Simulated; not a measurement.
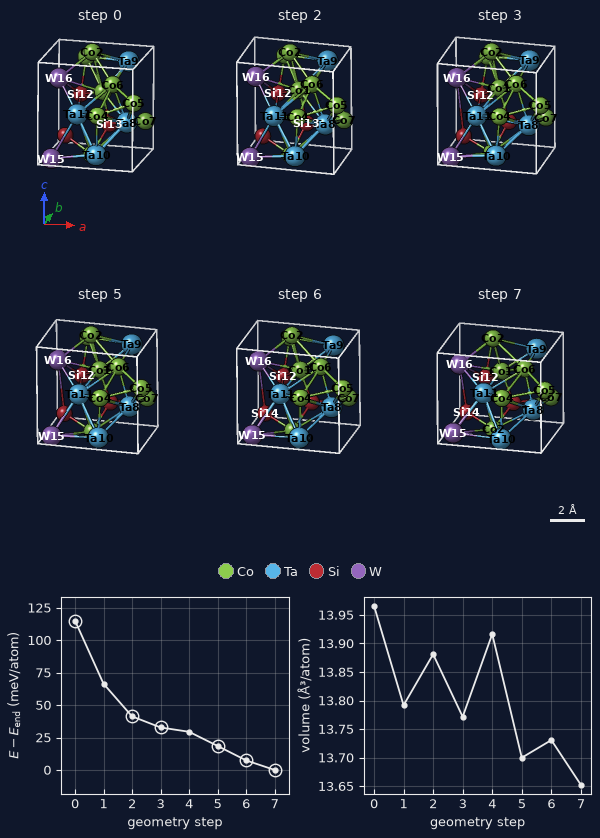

Frames of a relaxation of an amorphous cell of composition Ta$_{4}$Co$_{7}$Si$_{3}$W$_{2}$ (coarse preliminary run), marked on the history of the run. A ball-and-stick model of the cell of the calculation, seen slightly off an axis.

Case: the quenched liquid.

The calculation used DFT PBE, scalar-relativistic, plane waves, PAW. Settings: plane-wave cutoff 420 eV; k-point mesh 2 × 2 × 2; occupations gaussian; smearing width 0.1 eV; mesh shifted by (0.5, 0.5, 0.5); collinear spin; cell and atoms relaxed; force threshold 0.04 eV/Å; at most 70 steps.

Q: What happens along the run?

A: The run was cut off at its time limit before the relaxation converged, so the last structure is only a point on the way. The largest move relative to the cell is that of a Co atom, 0.52 Å roughly along [−1 −3 1]. Largest moves by element: Co 0.52 Å, Si 0.51 Å, Ta 0.32 Å, W 0.29 Å. The drawn cell changes as follows: a 5.854 → 6.400 Å (+9.3 %), b 6.048 → 6.278 Å (+3.8 %), c 6.315 → 5.526 Å (−12.5 %), α 88.4° → 80.5°, β 91.4° → 93.8°, γ 90.3° → 89.7°; the volume changes by −2.2 %. Among the contacts that change: Si–W 3.754 → 2.530 Å, Co–W 3.883 → 2.773 Å, Ta–Ta 3.980 → 3.144 Å, Si–W 3.799 → 3.052 Å. New bonds form: Co–W (3.88 → 2.77 Å), Si–W (3.75 → 2.53 Å), Ta–Ta (3.98 → 3.14 Å). Over 7 geometry steps the energy falls by 115 meV per atom. Largest force component: 1.7 eV/Å at the start, 0.93 eV/Å at the end. The pressure goes from 2.01 to −0.02 GPa. The program noted that the starting moments weren't kept. The run took 9.7 min on 2 threads of Intel(R) Xeon(R) Platinum 8259CL CPU @ 2.50GHz (Skylake/Cascade Lake) (shared host), peak memory 0.85 GiB. From step 0 to 2: Co atoms move most (0.21 Å), volume −0.6 %, energy −73.8 meV per atom. From step 2 to 3: a Si atom moves most (0.19 Å), volume −0.8 %, energy −8.5 meV per atom. From step 3 to 5: a Ta atom moves most (0.18 Å), volume −0.5 %, energy −14.2 meV per atom. From step 5 to 6: a Si atom moves most (0.08 Å), volume +0.2 %, energy −11.1 meV per atom. From step 6 to 7: a Co atom moves most (0.19 Å), volume −0.6 %, energy −7.4 meV per atom.

```
step  E − E(0), meV/atom  largest force component, eV/Å  pressure, GPa  volume, Å³/atom
   0                0.00                         1.6678           2.01           13.966
   1              -48.63                         1.1311           2.95           13.792
   2              -73.79                         0.5786           0.47           13.881
   3              -82.34                         0.4082           0.94           13.772
   4              -85.67                         0.1820          -1.37           13.916
   5              -96.58                         0.5419           0.99           13.700
   6             -107.71                         0.3806          -0.29           13.731
   7             -115.07                         0.9348          -0.02           13.652
```

Limits of the set-up: the periodic images lie only 5.9 Å apart, so the values are limited by the cell's size.
